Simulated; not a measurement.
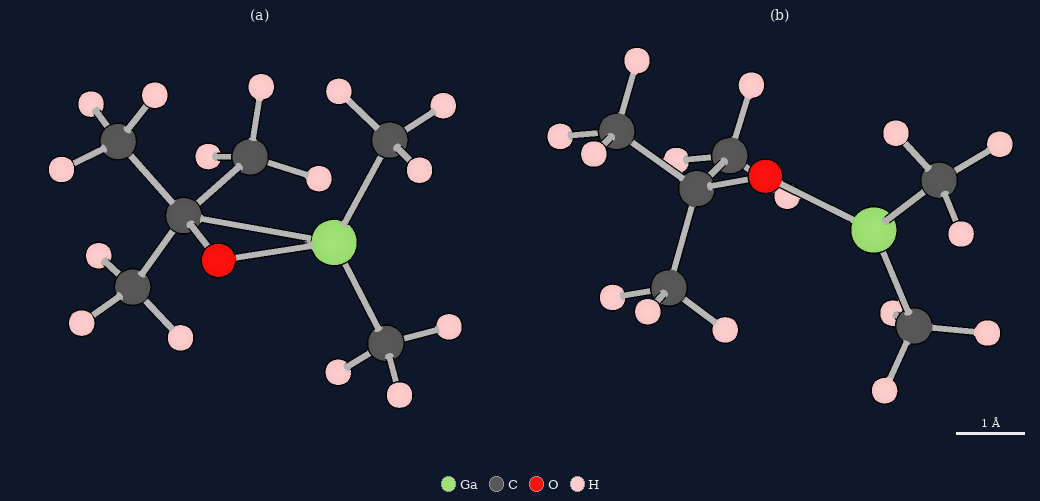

The structure of C$_{6}$H$_{15}$GaO (started from a transition state, displaced along its imaginary mode) before (left) and after (right) a relaxation, at one scale.

A ball-and-stick model, seen from a free direction.

All numbers below come from RKS PBE0-D4/def2-TZVP. Settings: force threshold 0.005 eV/Å; at most 200 steps.

> What changed between the two?

Over 22 accepted moves (23 points after the start) the energy falls by 108.1 kJ/mol. The largest force component goes from 1.6 to 0.0026 eV/Å. The line search rejected the trial step at point 5 of the run, counted from 0. The atom that moves furthest after the best rigid fit is the O atom (1.40 Å). By element the largest moves are O 1.40 Å, H 1.28 Å, C 1.06 Å, Ga 0.38 Å. Some distances before and after: C–Ga 2.436 → 3.460 Å, Ga–H 2.296 → 3.156 Å, C–Ga 2.341 → 2.916 Å, C–C 1.676 → 1.525 Å. Bond angles that change, for instance: Ga–O–C 92.8° → 130.4°, C–C–H 126.8° → 110.8°, C–C–O 122.2° → 109.9°. Among other motions, groups turn about Ga–O by about 85°, C–O by about 60°, C–Ga by about 25°.

The PBE0-D4/def2-TZVP run behind this (23 atoms in its input) took 39 s of wall time on one NVIDIA H100 GPU, with 4 threads of AMD EPYC 7R13. Command: `dft run in.yaml --threads 4 --pin off --events-out ev --progress --plain --max-ram 46080MiB --backend cuda --devices 0, --max-vram 37GiB`. The host and GPU were shared with other jobs. The program was a development build.
